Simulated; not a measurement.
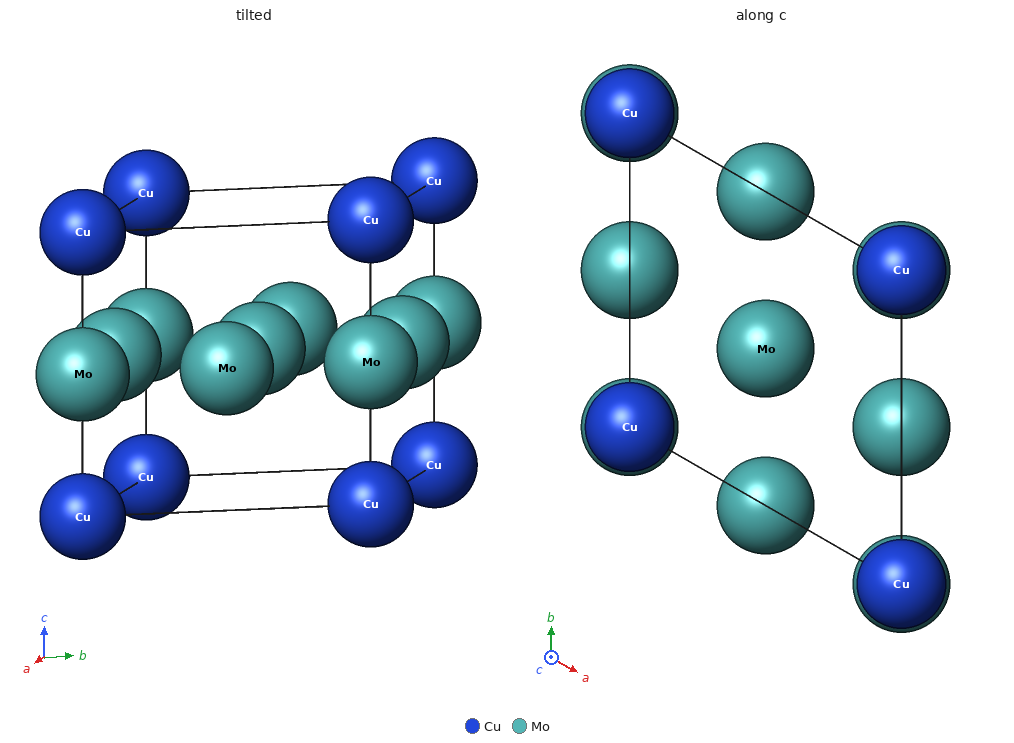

Crystal structure, spheres-only style, seen slightly off an axis and along the c axis. Lines trace the edges of the conventional unit cell. Cell: a = 5.20 Å, b = 5.20 Å, c = 4.93 Å, α = 90.00°, β = 90.00°, γ = 120.00°.

Its origin is a random cell made by a generator, so it need not be a real form of the compound. Earlier steps of the study may have refined or changed the cell and positions. A calculation with the program used it as input.

What is this?

The stoichiometry is CuMo4. The symmetry is that of P6/mmm (No. 191), on a primitive hexagonal lattice. It has 5 atoms to the cell (1 Cu, 4 Mo). Each Cu atom is coordinated by two Mo in a linear arrangement at about 2.5 Å. Mo takes two kinds of site: 3g with six Mo at about 2.6 Å; 1b with six Mo and two Cu (about 2.6 Å to Mo, 2.5 Å to Cu).

The numbers come from DFT PBE, scalar-relativistic, plane waves, PAW, using wavefunction cutoff 420 eV, 12×12×8 k-points, Gaussian smearing of 0.1 eV, no spin polarisation.

How large a gap does the method give, if there is one?

A metal: bands cross the Fermi level.

How are the electrons shared out in a Bader analysis?

Cu -0.07 e; Mo -0.16 to +0.07 e.

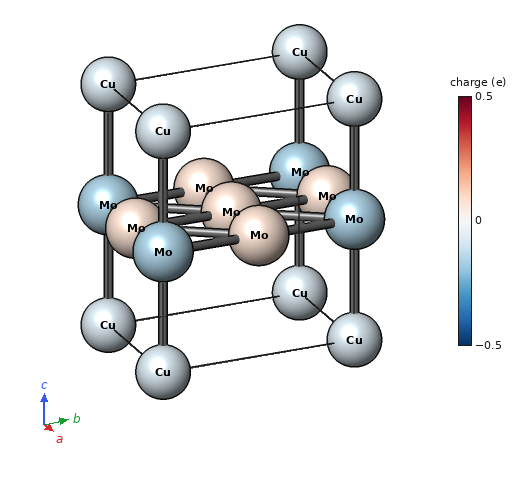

The atoms coloured by those charges. The run's cell of 5 atoms is drawn.

Does this geometry sit at a stationary point of the energy?

Yes. All forces vanish to within 0.01 eV/Å. The pressure is 0.0 GPa, close to zero.

The PBE single point behind this (5 atoms in its input) took 3 min on one thread of AMD EPYC 7R43 (Zen 3), with a peak memory of 0.89 GiB. Command: `dft run input.yaml --threads 1 --pin off --max-ram 2560MiB --backend cpu --events-out ev --progress --plain --runs-dir out`. The host was shared, so the time is rough. The program was a development build.
